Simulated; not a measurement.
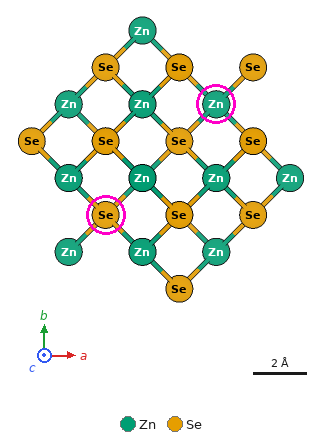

Perfect ZnSe. The picture is a ball-and-stick view of the atoms within 5.4 Å of one point, seen along the c axis.

These are results of an electronic-structure code, DFT, PBEsol, PAW, plane waves, not measurements. Settings: plane-wave cutoff 420 eV; k-point mesh 1 × 1 × 1; mesh shifted by (0.25, 0.25, 0.25); no spin polarisation. Fermi-Dirac smearing of 0.01 eV. A uniform background neutralises the charged cell. The axes drawn are those of the host's conventional cell.

A zinc atom is replaced by yttrium and a selenium atom is taken out (a vacancy), the two sites 6.1 Å apart at the ringed places, in charge state +1. The supercell has 64 sites, and the atoms are relaxed at the host's cell.

### Predict the relaxed surroundings of the defect.

In the host the Zn atom has 4 Se at 2.44 Å; the Y atom ends with 4 Se at 2.69 to 2.73 Å. Around the empty Se site the host had 4 Zn at 2.44 Å; after relaxation the nearest atoms are 2 Zn at 1.57 to 1.87 Å. Of the host's atoms, a zinc atom moves furthest from its site, by 0.95 Å. The Y atom itself moves 0.27 Å from where it was put.

The relaxed defect, seen from the same direction:

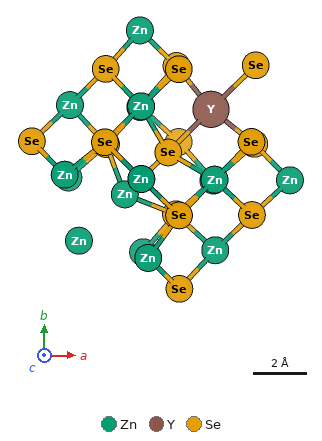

Limits of the set-up: the cell is charged, on a uniform background, and energies carry no finite-size correction.

Time and hardware: the PBEsol relaxation behind this (63 atoms in its input) took 16 s of wall time on one NVIDIA H100 GPU, with 4 threads of AMD EPYC 7R13. The command was `dft run in.yaml --threads 4 --pin off --max-ram 42750MiB --runs-dir r --events-out ev --progress --plain --backend cuda --devices 0, --max-vram 37GiB`. The machine was shared with other jobs. The program was a development build.
